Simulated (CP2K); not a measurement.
# C2H7BFN (SMILES CBC(N)F), step by step, part 2 of 2

CP2K 2026.2. Earlier steps stand in the parts before.

### 3 A structure relaxation at PM6 (run 2)

Input file job.inp:

```
&GLOBAL
   PROJECT job
   RUN_TYPE GEO_OPT
   PRINT_LEVEL LOW
&END GLOBAL

&MOTION
   &GEO_OPT
      OPTIMIZER BFGS
      MAX_ITER 100
      MAX_FORCE 4.5E-04
      RMS_FORCE 3.0E-04
   &END GEO_OPT
   &PRINT
      &TRAJECTORY
         &EACH
            GEO_OPT 1
         &END EACH
      &END TRAJECTORY
      &FORCES ON
         &EACH
            GEO_OPT 1
         &END EACH
      &END FORCES
      &RESTART OFF
      &END RESTART
      &RESTART_HISTORY OFF
      &END RESTART_HISTORY
   &END PRINT
&END MOTION

&FORCE_EVAL
   METHOD Quickstep
   &DFT
      &QS
         METHOD PM6
         EPS_DEFAULT 1.0E-10
         &SE
            &COULOMB
               CUTOFF [angstrom] 50
               RC_RANGE [angstrom] 0
            &END COULOMB
            &EXCHANGE
               CUTOFF [angstrom] 50
               RC_RANGE [angstrom] 0
            &END EXCHANGE
         &END SE
      &END QS
      &POISSON
         PERIODIC NONE
         POISSON_SOLVER ANALYTIC
      &END POISSON
      &SCF
         SCF_GUESS ATOMIC
         EPS_SCF 1.0E-07
         MAX_SCF 80
         ADDED_MOS 4
         &DIAGONALIZATION
            ALGORITHM STANDARD
         &END DIAGONALIZATION
         &MIXING
            METHOD DIRECT_P_MIXING
            ALPHA 0.4
         &END MIXING
      &END SCF
      &PRINT
         &MOMENTS
            PERIODIC F
            REFERENCE COM
            MAX_MOMENT 1
         &END MOMENTS
         &MULLIKEN OFF
         &END MULLIKEN
         &HIRSHFELD OFF
         &END HIRSHFELD
      &END PRINT
   &END DFT
   &SUBSYS
      &CELL
         ABC 16.3 15.3 16.2
         PERIODIC NONE
      &END CELL
      &COORD
         C     -1.464180    -0.558260     0.612260
         B     -0.123380     0.168660     0.946990
         C      0.806230     0.672810    -0.241270
         N      0.836530    -0.155040    -1.397450
         F      2.136580     0.951960     0.209440
         H     -1.922982    -0.144677    -0.285224
         H     -2.187127    -0.379621     1.408651
         H     -1.366212    -1.632634     0.485642
         H      0.207740     0.376000     2.047490
         H      0.438280     1.669760    -0.543970
         H      1.166750    -1.087040    -1.175950
         H      1.424390     0.233190    -2.126760
      &END COORD
      &TOPOLOGY
         &CENTER_COORDINATES
         &END CENTER_COORDINATES
      &END TOPOLOGY
   &END SUBSYS
&END FORCE_EVAL
```

The run is started by

```bash
$ OMP_NUM_THREADS=1 cp2k.psmp -i job.inp > job.out 2>&1
```

What it wrote, shortened:

```text
CP2K| version string:                                       CP2K version 2026.2
[...]
 GLOBAL| Method name                                                        CP2K
[...]
 GLOBAL| Run type                                                        GEO_OPT
[...]
                             - Atoms:                                         12
[...]
                             - Spherical basis functions:                     27
[...]
 Number of electrons:                                                         30
[...]
     1 P_Mix/Diag. 0.40E+00    0.0     0.80649310       -30.9766902648 -3.10E+01
[...]
  *** SCF run converged in    18 steps ***
[...]
 ENERGY| Total FORCE_EVAL ( QS ) energy [hartree]            -38.444284282396040
[...]
 OPT| Step number                                                              0
[...]
 OPT| Total energy [hartree]                                      -38.4442842824
[...]
 OPT| Step number                                                              7
[...]
 OPT| Total energy [hartree]                                      -38.4493360991
[...]
 OPT| Step number                                                              8
[...]
 OPT| Total energy [hartree]                                      -38.4493382525
[...]
 ***                    GEOMETRY OPTIMIZATION COMPLETED                      ***
[...]
    10 DIIS/Diag.  0.62E-07    0.0     0.00000006       -38.4493382525 -3.34E-13
  *** SCF run converged in    10 steps ***
  Core-core repulsion energy [eV]:                           2226.20570219432875
  Core Hamiltonian energy [eV]:                             -1707.02350117909464
  Two-electron integral energy [eV]:                        -3130.88380647031818
  Electronic energy [eV]:                                   -3272.46540441425350
  Total energy [eV]:                                        -1046.25970221992497
  Atomic reference energy [eV]:                              1044.01785526723620
  Heat of formation [kcal/mol]:                               -51.69822298031738
[...]
 SE_DIPOLE| Moment [Debye]          0.66984268       0.63840212       0.20366853
 SE_DIPOLE| Derivative [a.u.]       0.00000000       0.00000000       0.00000000
 ENERGY| Total FORCE_EVAL ( QS ) energy [hartree]            -38.449338252521095
[...]
```

It took 0.48 s on 1 thread of Arm Neoverse V1, shared host.

Steps, from the record of the run:

```tsv
step	energy from the first frame kept (eV)	largest force (eV/Å)
1	0.0000	1.1581
2	-0.0453	0.4806
3	-0.0530	0.1298
4	-0.0555	0.1214
5	-0.0564	0.1110
6	-0.0570	0.0390
7	-0.0571	0.0214
8	-0.0572	0.0179
9	-0.0572	0.0179
```

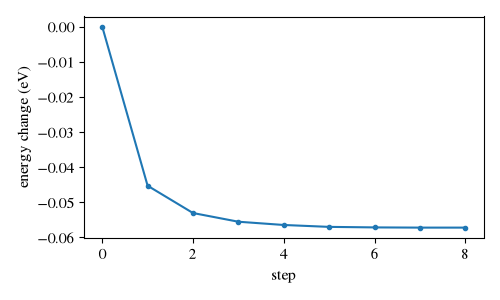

Energy along the run.

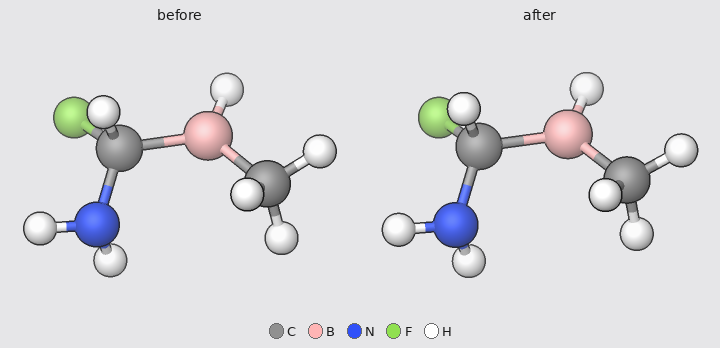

Before and after, at one scale.

After the run. Bond lengths: C1–B2 1.556 Å, B2–C3 1.598 Å, C3–N4 1.461 Å, C3–F5 1.388 Å, C1–H6 1.093 Å, C1–H7 1.089 Å, C1–H8 1.098 Å, B2–H9 1.184 Å, C3–H10 1.122 Å, N4–H11 1.015 Å, N4–H12 1.017 Å. Some angles: C1–B2–C3 118.7°, B2–C3–N4 115.6°, B2–C3–F5 107.7°, N4–C3–F5 109.9°, C1–B2–H9 122.1°, C3–B2–H9 119.1°, B2–C1–H6 112.7°, B2–C1–H7 112.4°, B2–C1–H8 106.6°, B2–C3–H10 107.2°.

### 4 Summary of results

This closing draws on all 2 parts.

| quantity | value |
| --- | --- |
| run 1, PM6: total energy at the end | -38.44943 Eh |
| run 1, PM6: dipole moment | 0.95 D |
| run 1, PM6: heat of formation | -51.8 kcal/mol |
| run 2, PM6: total energy at the end | -38.44934 Eh |
| run 2, PM6: heat of formation | -51.7 kcal/mol |

**Reading.** The optimisation (run 1, PM6) took 11 steps. The optimisation (run 2, PM6) took 8 steps.
